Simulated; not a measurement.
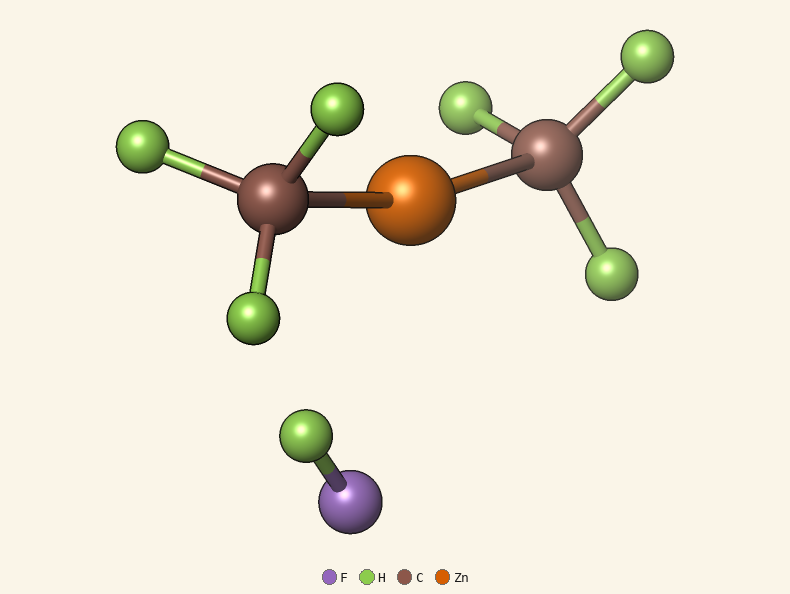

The geometry was computed by an optimisation with PBE-D4/def2-SVP. No frequency run is at hand to confirm it as a minimum. Level of theory: RKS PBE-D4/def2-SVP.

Predict the main results.

The species is C₂H₇FZn (`F.[CH3][Zn][CH3]`).
- dipole moment: 1.43 D
- dispersion correction: −14.7 kJ/mol

Cost: the run behind this (11 atoms in its input) took 14 s of wall time on one NVIDIA H100 GPU, with 2 threads (processor not recorded). The GPU was shared, so the time is rough. The program was a development build.
